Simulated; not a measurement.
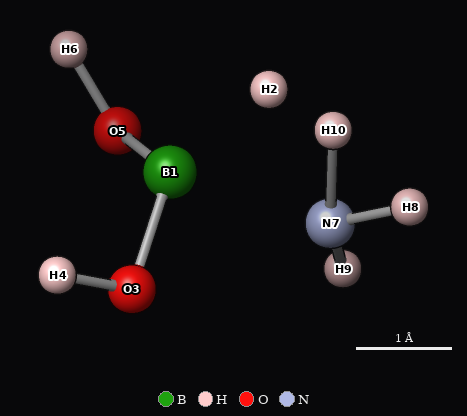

The input geometry (ball-and-stick view, seen at a tilt; atoms are numbered from 1 in the order of the input). Bond lengths as drawn: B–O 1.41 Å, H–N 1.06 to 1.30 Å and H–O 1.01 Å.

**Run report: BNH6O2, geometry relaxation**

System: BNH6O2.
Method: RKS B3LYP-D4/def2-mTZVP.

The input holds or restrains some coordinates. It belongs to a series of runs on one base structure; here: pulled along the bonds that form and break, towards end A. Figures and captions count atoms from 1; the log counts them from 0 in places.

**What the program printed**
```
The last accepted step is kept in [file] (removed where the run ends without a failure and the disk answers)
Engine: dft, aarch64-unknown-linux-gnu
Functional definition: B3LYP
  parameter a0 = 0.2
  parameter ax = 0.72
  parameter ac = 0.81
  exchange = (1 - a0 - ax)*slater_x + ax*b88_x + a0*exact_x
  correlation = (1 - ac)*vwn_rpa_c + ac*lyp_c
880 factors; their error is unknown
mean field evaluation 1: about -6343.0094 eV, gradient 9.3e1 eV
mean field evaluation 2: about -6281.0949 eV, gradient 1.8e2 eV
mean field evaluation 4: about -6357.4075 eV, gradient 1.9e1 eV
mean field evaluation 8: about -6358.0583 eV, gradient 1.5e-1 eV
mean field evaluation 16: about -6358.0564 eV, gradient 1.6e-4 eV
mean field -6358.05642644 eV, -233.6542640261 hartree, gradient 4.7e-5 eV, S^2 0.000000; 0 other end points of the search recorded, 0 dependent functions left out
the calculation of the forces begins
reference -6358.05666631 eV, -233.6542728413 hartree; 17, 17 occupied and 87, 87 virtual orbitals, 880 factors
relax step   1: F+E_penalty+E_count = -6358.27755027 eV  Δ(F+E_penalty+E_count) = +0.000e0 eV  max|allowed force component| = 5.649e0 eV/Å  E_restraint = 28.74623267 eV  max|allowed force component, restraints' pulls added| = 3.254e1 eV/Å  Δτ_max = 0.0000 Å  (28 SCF iters, accepted)
  distance B 0 - N 6 = 1.8500 Å
  distance H 9 - H 1 = 0.8981 Å
  distance B 0 - H 1 = 1.5400 Å
  distance H 9 - N 6 = 1.3023 Å
these checks for a lower state are left out or cut short: starts, cluster_reference, orbital_swaps, neighbouring_geometries, increment
880 factors; their error is unknown
mean field -6358.16299704 eV, -233.6581804237 hartree, gradient 1.7e-5 eV, S^2 0.000000; 0 other end points of the search recorded, 0 dependent functions left out
[... from here on the field's lines of each further geometry are left out, up to the last ...]
relax step   2: F+E_penalty+E_count = -6358.38960720 eV  Δ(F+E_penalty+E_count) = -1.121e-1 eV  max|allowed force component| = 4.171e0 eV/Å  E_restraint = 14.16546458 eV  max|allowed force component, restraints' pulls added| = 2.135e1 eV/Å  Δτ_max = 0.1948 Å  (35 SCF iters, accepted)
relax step   3: F+E_penalty+E_count = -6359.18202054 eV  Δ(F+E_penalty+E_count) = -7.924e-1 eV  max|allowed force component| = 5.518e0 eV/Å  E_restraint = 4.15795620 eV  max|allowed force component, restraints' pulls added| = 1.025e1 eV/Å  Δτ_max = 0.1948 Å  (34 SCF iters, accepted)
relax step   4: F+E_penalty+E_count = -6360.77280205 eV  Δ(F+E_penalty+E_count) = -1.591e0 eV  max|allowed force component| = 3.793e0 eV/Å  E_restraint = 0.43204778 eV  max|allowed force component, restraints' pulls added| = 3.793e0 eV/Å  Δτ_max = 0.1980 Å  (36 SCF iters, accepted)
relax step   5: F+E_penalty+E_count = -6362.07169992 eV  Δ(F+E_penalty+E_count) = -1.299e0 eV  max|allowed force component| = 3.595e0 eV/Å  E_restraint = 0.03236209 eV  max|allowed force component, restraints' pulls added| = 3.007e0 eV/Å  Δτ_max = 0.1950 Å  (36 SCF iters, accepted)
relax step   6: F+E_penalty+E_count = -6362.72041602 eV  Δ(F+E_penalty+E_count) = -6.487e-1 eV  max|allowed force component| = 1.765e0 eV/Å  E_restraint = 0.04099157 eV  max|allowed force component, restraints' pulls added| = 1.829e0 eV/Å  Δτ_max = 0.1999 Å  (36 SCF iters, accepted)
relax step   7: F+E_penalty+E_count = -6363.07416594 eV  Δ(F+E_penalty+E_count) = -3.537e-1 eV  max|allowed force component| = 1.188e0 eV/Å  E_restraint = 0.02199133 eV  max|allowed force component, restraints' pulls added| = 6.741e-1 eV/Å  Δτ_max = 0.2000 Å  (35 SCF iters, accepted)
relax step   8: F+E_penalty+E_count = -6363.25135057 eV  Δ(F+E_penalty+E_count) = -1.772e-1 eV  max|allowed force component| = 1.148e0 eV/Å  E_restraint = 0.01520969 eV  max|allowed force component, restraints' pulls added| = 5.238e-1 eV/Å  Δτ_max = 0.1999 Å  (29 SCF iters, accepted)
relax step   9: F+E_penalty+E_count = -6363.37827799 eV  Δ(F+E_penalty+E_count) = -1.269e-1 eV  max|allowed force component| = 1.211e0 eV/Å  E_restraint = 0.01259613 eV  max|allowed force component, restraints' pulls added| = 4.291e-1 eV/Å  Δτ_max = 0.1997 Å  (37 SCF iters, accepted)
relax step  10: F+E_penalty+E_count = -6363.43390929 eV  Δ(F+E_penalty+E_count) = -5.563e-2 eV  max|allowed force component| = 1.082e0 eV/Å  E_restraint = 0.01270017 eV  max|allowed force component, restraints' pulls added| = 2.671e-1 eV/Å  Δτ_max = 0.2000 Å  (29 SCF iters, accepted)
relax step  11: F+E_penalty+E_count = -6363.44291770 eV  Δ(F+E_penalty+E_count) = -9.008e-3 eV  max|allowed force component| = 8.888e-1 eV/Å  E_restraint = 0.01639495 eV  max|allowed force component, restraints' pulls added| = 1.552e-1 eV/Å  Δτ_max = 0.1244 Å  (30 SCF iters, accepted)
the calculation of the forces begins
reference -6363.25211812 eV, -233.8452021738 hartree; 17, 17 occupied and 87, 87 virtual orbitals, 880 factors
relax step  12: F+E_penalty+E_count = -6363.44460966 eV  Δ(F+E_penalty+E_count) = -1.692e-3 eV  max|allowed force component| = 9.860e-1 eV/Å  E_restraint = 0.01510053 eV  max|allowed force component, restraints' pulls added| = 4.984e-2 eV/Å  Δτ_max = 0.0460 Å  (30 SCF iters, accepted)
```

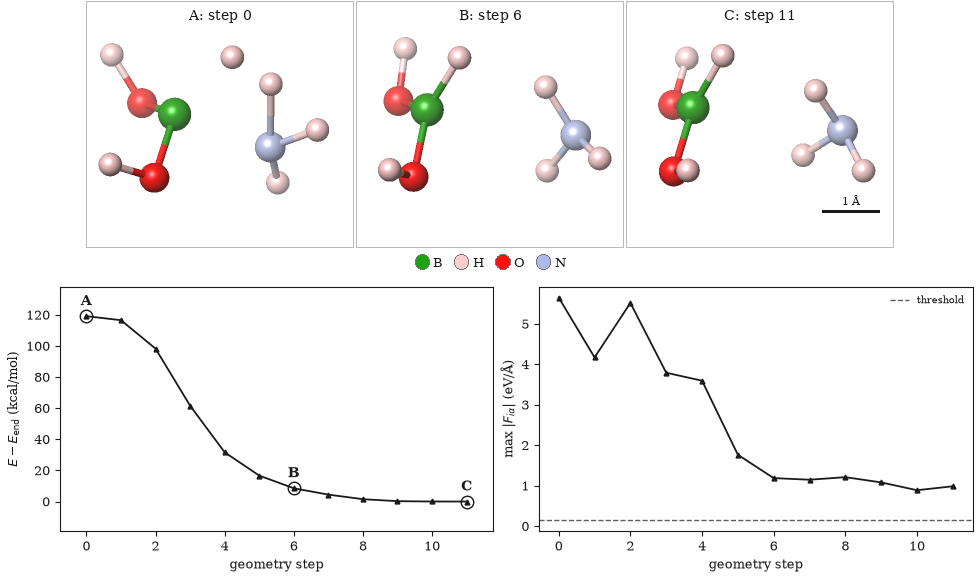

Frames of the restrained relaxation (ball-and-stick view, seen at a tilt) above the curves, on which the letters mark them (the first geometry is step 0 here and step 1 in the log).

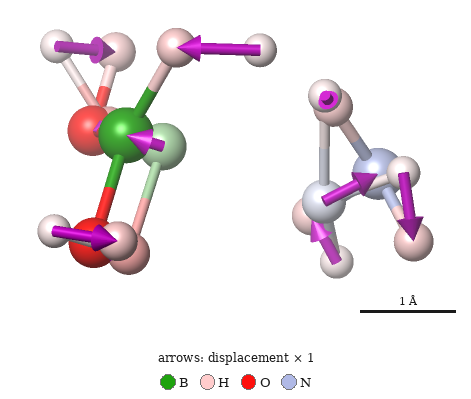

Start (faint) and end (solid) with the displacements as pink arrows, at true length (ball-and-stick view, seen at a tilt). The two geometries are laid on each other by the best rigid fit. The atom that moves furthest after the best rigid fit is H2 (0.88 Å). By element the largest moves are H 0.88 Å, N 0.65 Å, B 0.41 Å, O 0.38 Å. Among the contacts that change: B1–H2 1.540 → 1.193 Å, N7–H10 1.302 → 1.033 Å, B1–O3 1.410 → 1.362 Å, O3–H4 1.010 → 0.964 Å. New bonds form: B1–H2 (1.54 → 1.19 Å). Among the angles that change: H8–N7–H10 57.9° → 107.6°, H9–N7–H10 156.9° → 107.9°, H8–N7–H9 120.0° → 107.6°. Over 11 geometry steps the energy falls by 119.2 kcal/mol. The largest force component goes from 5.6 to 0.99 eV/Å. (Atoms are counted from 1 in the order of the input.)

```
  distance B 0 - N 6 = 2.7648 Å
  distance H 9 - H 1 = 1.8676 Å
  distance B 0 - H 1 = 1.1928 Å
  distance H 9 - N 6 = 1.0331 Å
880 factors; their error is unknown
mean field -6363.25188187 eV, -233.8451934916 hartree, gradient 2.1e-5 eV, S^2 0.000000; 1 other end points of the search recorded, 0 dependent functions left out
the calculation of the forces begins
reference -6363.25211812 eV, -233.8452021738 hartree; 17, 17 occupied and 87, 87 virtual orbitals, 880 factors
Total energy: -6363.44484591 eV, -233.8522847894 hartree
Atom 0 at    -0.022316    -0.388185    -0.144437 Å, force     0.062920    -0.370870    -0.288226 eV/Å
Atom 1 at    -0.027443    -0.707750     1.004715 Å, force    -0.007215    -0.254737     0.026095 eV/Å
Atom 2 at     1.128094    -0.340927    -0.872559 Å, force    -0.013826     0.004973    -0.000310 eV/Å
Atom 3 at     1.916175    -0.560689    -0.363033 Å, force     0.002412    -0.009269     0.000456 eV/Å
Atom 4 at    -1.176961    -0.111268    -0.815166 Å, force    -0.008558     0.014276     0.006737 eV/Å
Atom 5 at    -1.965328    -0.177621    -0.263812 Å, force    -0.020686    -0.009793    -0.008170 eV/Å
Atom 6 at    -0.101474     2.068738     1.121050 Å, force     0.004321    -0.368624     0.477456 eV/Å
Atom 7 at     0.838981     2.451341     1.121308 Å, force     0.012927    -0.000560    -0.004150 eV/Å
Atom 8 at    -0.417078     2.030773     0.158272 Å, force     0.002041     0.008576    -0.012536 eV/Å
Atom 9 at    -0.043850     1.099687     1.474562 Å, force    -0.034335     0.986028    -0.197353 eV/Å
Dipole moment:     0.227043    -0.284977     0.251700 e Å
```

**Trajectory as extended XYZ (Å, eV, eV/Å), 11 of the 12 frames kept, from step=1 to step=12**
```
10
Properties=species:S:1:pos:R:3:forces:R:3 step=1 energy=-6358.27755
B     0.0000    0.0000    0.0000    1.0538   5.6492  -0.7109
H     0.0000    0.0000    1.5400    0.1114  -2.8080   0.1447
O     1.2211    0.0000   -0.7050    0.0539  -3.4653   0.9874
H     1.5209   -0.9519   -0.8599   -0.2715   1.5859  -0.1714
O    -1.2211    0.0000   -0.7050   -0.4395  -3.1095   1.9368
H    -1.7308   -0.8467   -0.4965    0.5321   1.6135  -0.6499
N     0.0829    1.7537    0.5833    0.3009   0.4101  -0.6033
H     0.4765    1.9752    1.5423    0.9083   1.9718  -1.8319
H    -0.2631    2.5370   -0.0414    0.1278  -0.7913   1.8076
H     0.0424    0.8968    1.5631   -2.3772  -1.0565  -0.9091
10
Properties=species:S:1:pos:R:3:forces:R:3 step=2 energy=-6358.38961
B     0.0021   -0.1062    0.0131    0.6226   3.4938   0.5228
H    -0.0059   -0.1785    1.4621    0.0371  -1.5739  -1.4090
O     1.2176   -0.0266   -0.6917   -0.3314  -2.2220   0.6979
H     1.5246   -0.9483   -0.8657    0.0992   0.7921  -0.1560
O    -1.2183   -0.0231   -0.6864    0.3135  -2.0014   1.1735
H    -1.7346   -0.8423   -0.5018   -0.0153   0.9194  -0.2352
N     0.0895    1.8692    0.6383    1.1976  -3.1042   1.4130
H     0.4966    2.0156    1.5482    2.3548   4.1713  -0.2378
H    -0.2673    2.5538   -0.0288   -0.8177   0.1217   1.5079
H     0.0244    1.0505    1.5336   -3.4603  -0.5969  -3.2771
10
Properties=species:S:1:pos:R:3:forces:R:3 step=3 energy=-6359.18202
B     0.0012   -0.2630    0.0316    0.3816   3.2037   0.3428
H    -0.0019   -0.3380    1.3503   -0.0666  -1.4486  -1.8043
O     1.2054   -0.0495   -0.6812   -0.9224  -1.6025   0.7714
H     1.5321   -0.9431   -0.8690    0.6204   0.0819  -0.3212
O    -1.2063   -0.0441   -0.6738    1.0590  -1.6137   0.7981
H    -1.7421   -0.8330   -0.5033   -0.7017   0.3583  -0.0037
N     0.1104    1.9704    0.7209    0.5323  -3.3872   0.8757
H     0.5460    2.0924    1.5671    3.7876   5.5179   1.4361
H    -0.2834    2.5583   -0.0071   -0.7146  -0.1740   1.4500
H    -0.0325    1.2138    1.4854   -3.9756  -0.9359  -3.5449
10
Properties=species:S:1:pos:R:3:forces:R:3 step=4 energy=-6360.77280
B     0.0000   -0.3844    0.0306    0.3880   3.3932  -1.2490
H     0.0142   -0.4842    1.2264   -0.1687  -1.2814  -0.1458
O     1.1894   -0.0902   -0.6724   -0.9649  -1.2887   0.6722
H     1.5573   -0.9561   -0.8770    0.8400  -0.1578  -0.3387
O    -1.1838   -0.0898   -0.6762    1.0508  -1.5385   0.6201
H    -1.7741   -0.8291   -0.4918   -0.9068   0.2603   0.1175
N     0.1161    2.0847    0.8043    0.9557  -3.0432   2.8177
H     0.6575    2.2468    1.6212    1.9855   3.7930  -0.6119
H    -0.2959    2.5578    0.0268   -0.3881   0.2967   0.6746
H    -0.1518    1.3086    1.4290   -2.7914  -0.4335  -2.5569
10
Properties=species:S:1:pos:R:3:forces:R:3 step=5 energy=-6362.07170
B     0.0090   -0.3837   -0.0031    0.2350   1.6662  -0.9063
H     0.0086   -0.5832    1.1808   -0.1551  -0.7730  -0.1840
O     1.1998   -0.1436   -0.6908   -0.6614  -0.6784   0.3713
H     1.6086   -0.9940   -0.8875    0.5423  -0.0148  -0.1231
O    -1.1682   -0.1651   -0.7176    0.4824  -1.2313   0.4939
H    -1.8307   -0.8263   -0.4501   -0.2242   0.6469   0.1153
N     0.1063    2.1732    0.9369   -2.7936  -3.5953  -0.1754
H     0.7565    2.4133    1.5984    2.1394   2.2085   0.7115
H    -0.2823    2.5905    0.0808    0.6944  -0.2166   1.3281
H    -0.2789    1.2831    1.3733   -0.2590   1.9878  -1.6313
10
Properties=species:S:1:pos:R:3:forces:R:3 step=7 energy=-6363.07417
B     0.0238   -0.3232   -0.1063    0.0735  -0.2568  -0.6158
H    -0.0137   -0.5842    1.0608    0.1255  -0.4070  -0.0422
O     1.2093   -0.1741   -0.8062   -0.4935  -0.5118   0.0062
H     1.8230   -0.9188   -0.6908   -0.0251   0.4970   0.2094
O    -1.1666   -0.2451   -0.8002    0.2334  -0.1217   0.6741
H    -1.8980   -0.5130   -0.2122    0.1926   0.3283  -0.3878
N    -0.0706    2.1701    1.0850   -0.3355  -0.3881   1.0457
H     0.8903    2.3450    1.3956   -0.5337  -0.1843  -0.6449
H    -0.2771    2.3747    0.1153    0.3736  -0.1436   0.1030
H    -0.3917    1.2326    1.3800    0.3892   1.1880  -0.3477
10
Properties=species:S:1:pos:R:3:forces:R:3 step=8 energy=-6363.25135
B    -0.0020   -0.3467   -0.1118    0.1304  -0.3133  -0.5420
H    -0.0153   -0.6474    1.0448    0.1353  -0.3661  -0.0173
O     1.1627   -0.1696   -0.8269   -0.4371  -0.4775  -0.0422
H     1.8825   -0.7670   -0.5752   -0.0632   0.3966   0.2037
O    -1.1954   -0.2289   -0.7822    0.3245   0.0762   0.3450
H    -1.9381   -0.4146   -0.1891    0.0060   0.1294  -0.1847
N    -0.0877    2.1438    1.0799   -0.0631  -0.2583   0.7176
H     0.8859    2.3362    1.3445   -0.5238  -0.2020  -0.4003
H    -0.2376    2.2835    0.0849    0.2035  -0.1332   0.1521
H    -0.3262    1.1746    1.3520    0.2875   1.1482  -0.2319
10
Properties=species:S:1:pos:R:3:forces:R:3 step=9 energy=-6363.37828
B     0.0305   -0.3720   -0.1072   -0.0671  -0.1875  -0.5976
H     0.0546   -0.6985    1.0388    0.0895  -0.3480   0.0250
O     1.1589   -0.2863   -0.8788   -0.3096  -0.2057   0.0544
H     1.9370   -0.7099   -0.4978   -0.0022   0.1759   0.1237
O    -1.1615   -0.0969   -0.7316    0.1520  -0.1584   0.1866
H    -1.9292   -0.2182   -0.1535    0.1483   0.0811  -0.1318
N    -0.1535    2.1107    1.0821    0.1402  -0.4760   0.4702
H     0.8382    2.2997    1.2556   -0.3554  -0.0299  -0.1443
H    -0.3321    2.2192    0.0870    0.0740  -0.0623   0.1044
H    -0.3141    1.1163    1.3264    0.1303   1.2108  -0.0907
10
Properties=species:S:1:pos:R:3:forces:R:3 step=10 energy=-6363.43391
B    -0.0165   -0.3866   -0.1330   -0.0540  -0.4318  -0.2134
H     0.0068   -0.7191    1.0115   -0.0028  -0.2359   0.0688
O     1.1145   -0.3194   -0.8811    0.2671  -0.0164  -0.0419
H     1.9164   -0.5424   -0.3904   -0.0973   0.0314  -0.0640
O    -1.1876   -0.1253   -0.7782   -0.0656   0.0194  -0.0130
H    -1.9632   -0.2040   -0.2105   -0.0223   0.0035  -0.0220
N    -0.1157    2.0861    1.0909    0.0912  -0.4766   0.4044
H     0.8525    2.3842    1.2062   -0.1401   0.0029  -0.0397
H    -0.3183    2.0888    0.0949    0.0096   0.0214   0.0689
H    -0.1600    1.1019    1.4106    0.0143   1.0820  -0.1481
10
Properties=species:S:1:pos:R:3:forces:R:3 step=11 energy=-6363.44292
B    -0.0240   -0.3928   -0.1444    0.0336  -0.2067  -0.2329
H    -0.0279   -0.6937    1.0095    0.0317  -0.3411   0.0063
O     1.1256   -0.3208   -0.8748   -0.1225  -0.0631   0.0015
H     1.9150   -0.5499   -0.3732    0.0401  -0.0016   0.0302
O    -1.1834   -0.1153   -0.8063   -0.0130  -0.0285  -0.0836
H    -1.9788   -0.1955   -0.2662    0.0517  -0.0035   0.0185
N    -0.1005    2.0690    1.1105   -0.0009  -0.2921   0.5803
H     0.8437    2.4365    1.1388    0.0779   0.0645  -0.0054
H    -0.3779    2.0163    0.1390   -0.0405  -0.0166  -0.0876
H    -0.0630    1.1103    1.4880   -0.0581   0.8888  -0.2273
10
Properties=species:S:1:pos:R:3:forces:R:3 step=12 energy=-6363.44461
B    -0.0223   -0.3882   -0.1444    0.0629  -0.3709  -0.2882
H    -0.0274   -0.7077    1.0047   -0.0072  -0.2547   0.0261
O     1.1281   -0.3409   -0.8726   -0.0138   0.0050  -0.0003
H     1.9162   -0.5607   -0.3630    0.0024  -0.0093   0.0005
O    -1.1770   -0.1113   -0.8152   -0.0086   0.0143   0.0067
H    -1.9653   -0.1776   -0.2638   -0.0207  -0.0098  -0.0082
N    -0.1015    2.0687    1.1211    0.0043  -0.3686   0.4775
H     0.8390    2.4513    1.1213    0.0129  -0.0006  -0.0042
H    -0.4171    2.0308    0.1583    0.0020   0.0086  -0.0125
H    -0.0439    1.0997    1.4746   -0.0343   0.9860  -0.1974
```

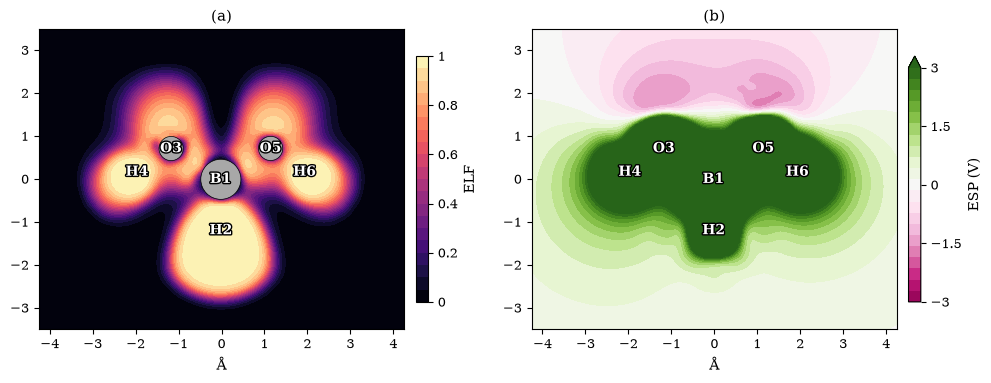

(a) electron localisation function; (b) molecular electrostatic potential on the plane of atoms H2, B1 and O5. Grey discs, where drawn, cover atomic cores. Atoms in the plane: B, H and O. B–O (1.36 Å): the ELF peaks at about 0.90 between the atoms, which marks a shared but strongly polarised pair. B–H (1.19 Å): the ELF climbs to about 1 towards the hydrogen (a covalent bond by its length).

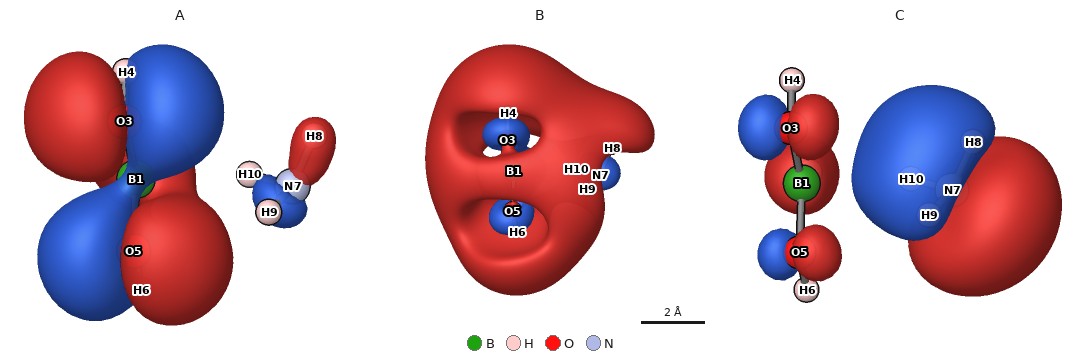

Three frontier orbitals at ±0.05 Å⁻³ᐟ² (blue and red are the two phases). A is the HOMO−1 (−9.18 eV). C is the HOMO (−7.22 eV). B is the LUMO (0.15 eV). Its weight (Hirshfeld) is mainly on H4 (25 %), B1 (20 %), H6 (15 %) and O3 (10 %). The HOMO–LUMO gap is 7.37 eV between the orbital energies.

This output came from the following input.

**Input file**
```yaml
crystal:
  periodic: [false, false, false]
  atoms:
    - { symbol: B, position_ang: [0.0, 0.0, 0.0] }
    - { symbol: H, position_ang: [0.0, 0.0, 1.54] }
    - { symbol: O, position_ang: [1.2211, 0.0, -0.705] }
    - { symbol: H, position_ang: [1.5209, -0.9519, -0.8599] }
    - { symbol: O, position_ang: [-1.2211, 0.0, -0.705] }
    - { symbol: H, position_ang: [-1.7308, -0.8467, -0.4965] }
    - { symbol: "N", position_ang: [0.0829, 1.7537, 0.5833] }
    - { symbol: H, position_ang: [0.4765, 1.9752, 1.5423] }
    - { symbol: H, position_ang: [-0.2631, 2.537, -0.0414] }
    - { symbol: H, position_ang: [0.0424, 0.8968, 1.5631] }
basis:
  gaussian: { orbitals: def2-mTZVP }
hamiltonian:
  xc: b3lyp
  dispersion: d4
relax:
  f_tol: 0.15
  max_steps: 25
  restrain:
    - { distance: [0, 6], at: 2.75, k: 30.0 }
    - { distance: [9, 1], at: 1.86, k: 30.0 }
    - { distance: [0, 1], at: 1.19, k: 30.0 }
    - { distance: [9, 6], at: 1.06, k: 30.0 }
output:
  orbitals: {}
```

Launch command:
```bash
dft run input.yaml --threads 2 --pin off --max-ram 3072MiB --backend cpu --events-out ev --progress --plain --runs-dir out
```

**Results in brief**

```csv
quantity,value
outcome,converged under the restraints of the input
total energy,−6363.4448 eV
mean-field energy,−6363.2521 eV
"largest force (length of the vector) at the end, held atoms and coordinates included",1.006 eV/Å
hardware,"2 threads of Arm Neoverse V1, 24 GiB of memory available, shared host"
wall time,25 s (CPU time 48 s)
peak memory,0.18 GiB
```
